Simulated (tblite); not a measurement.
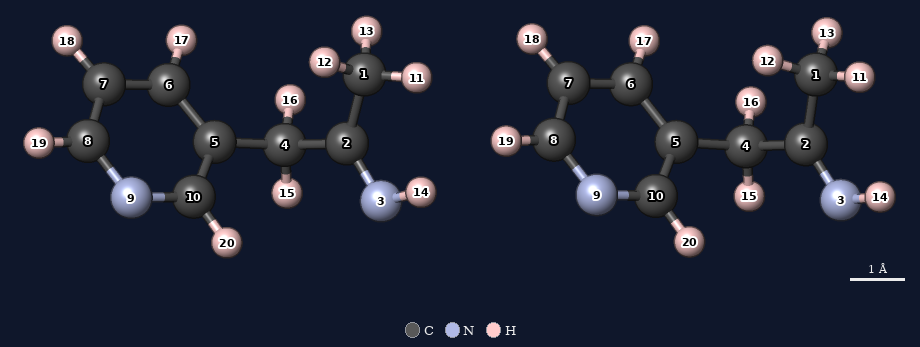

Two geometries of C8H10N2, drawn at one scale. One is the start of a relaxation, the other its converged end. A ball-and-stick model, seen at a tilt.

These are results of GFN2-xTB geometry optimisation, gas phase in tblite 0.8.0, not measurements. 

Question: Which geometry has the lower energy?

Answer: The right one is the relaxed one. After 60 geometry steps the energy has fallen by 18.0 kJ/mol. H11 moves most after the best rigid fit: 0.40 Å. By element the largest moves are H 0.40 Å, C 0.16 Å, N 0.11 Å. Among the contacts that change: C8–N9 1.356 → 1.323 Å, C2–N3 1.285 → 1.256 Å, C4–H16 1.115 → 1.092 Å, N3–H14 1.034 → 1.018 Å. Among the angles between lasting bonds that change: C2–N3–H14 110.4° → 115.5°, H15–C4–H16 105.6° → 109.5°, C1–C2–N3 123.0° → 126.8°. The run took 2.2 s on 1 thread of Intel(R) Xeon(R) Processor @ 2.50GHz, with other jobs on the host.
